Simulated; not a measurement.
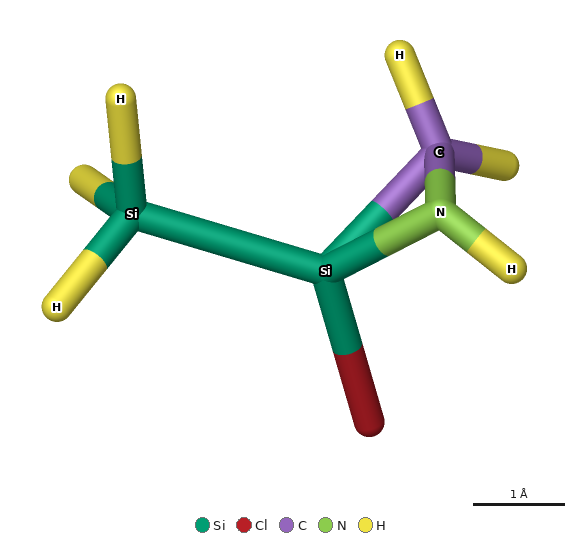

Starting structure of CH6ClNSi2 (coarse preliminary run). A stick model, seen face on.

The start comes from a force field.

Theory: RKS PBE-D4/def2-SVP.

Input file:
```yaml
crystal:
  periodic: [false, false, false]
  atoms:
    - {symbol: Si, position_ang: [-0.922100, -1.719400, 0.133900]}
    - {symbol: Si, position_ang: [0.590700, -0.129000, -0.303400]}
    - {symbol: Cl, position_ang: [1.601500, -0.125100, -2.053100]}
    - {symbol: C, position_ang: [0.140700, 1.624900, 0.121100]}
    - {symbol: N, position_ang: [1.168400, 0.971800, 0.801900]}
    - {symbol: H, position_ang: [-1.562500, -1.520000, 1.480400]}
    - {symbol: H, position_ang: [-2.072400, -1.583200, -0.842000]}
    - {symbol: H, position_ang: [-0.384100, -3.038800, 0.016100]}
    - {symbol: H, position_ang: [0.306700, 2.393900, -0.561000]}
    - {symbol: H, position_ang: [-0.857300, 1.718300, 0.695000]}
    - {symbol: H, position_ang: [2.055800, 1.349500, 0.531800]}
basis:
  gaussian: {orbitals: def2-SVP}
hamiltonian: {xc: pbe, dispersion: d4}
relax: {f_tol: 0.03, max_steps: 200}
```

Command:
```bash
dft run in.yaml --threads 4 --pin off --events-out ev --progress --plain --max-ram 10444MiB
```

Question: Where does the relaxation end?

Answer: The atom that moves furthest after the best rigid fit is H10 (0.54 Å). By element the largest moves are H 0.54 Å, Cl 0.46 Å, Si 0.38 Å, C 0.19 Å, N 0.10 Å. Among the contacts that change: C4–N5 1.395 → 1.494 Å, Si1–Si2 2.238 → 2.333 Å, Si2–Cl3 2.021 → 2.095 Å, Si1–H8 1.430 → 1.504 Å. Bond angles that change, for instance: Si2–N5–H11 112.2° → 131.0°, Si1–Si2–C4 117.5° → 130.7°, Si2–C4–H10 113.5° → 125.2°. After 9 geometry steps the energy has fallen by 84.1 kJ/mol. Largest force component: 4.5 eV/Å at the start, 0.024 eV/Å at the end.

Step by step:

```csv
step,"E − E(0), kJ/mol","largest force component, eV/Å"
0,0.00,4.5057
1,-63.33,2.1643
2,-79.62,0.3525
3,-82.19,0.2908
4,-83.15,0.2936
5,-83.24,0.2364
6,-83.35,0.3963
7,-84.02,0.0872
8,-84.08,0.0349
9,-84.13,0.0244
```

Final geometry:

```xyz
11

Si   -0.9808   -1.8347    0.0945
Si    0.2913    0.0431   -0.4501
Cl    1.2291   -0.2229   -2.3048
C     0.1590    1.8125    0.1283
N     1.1122    0.8942    0.8209
H    -1.6569   -1.5950    1.4150
H    -2.0117   -2.0622   -0.9757
H    -0.0879   -3.0415    0.1874
H     0.5736    2.5650   -0.5751
H    -0.6571    2.2186    0.7576
H     2.0945    1.1657    0.9226
```

The end point in the same view:

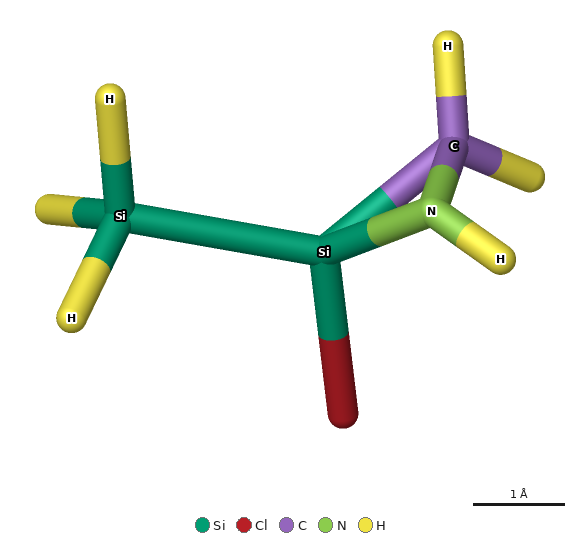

The run behind this (11 atoms in its input) took 13 s of wall time on 4 threads of Intel Xeon Platinum 8488C. The host was shared, so the time is rough. The program was a development build.
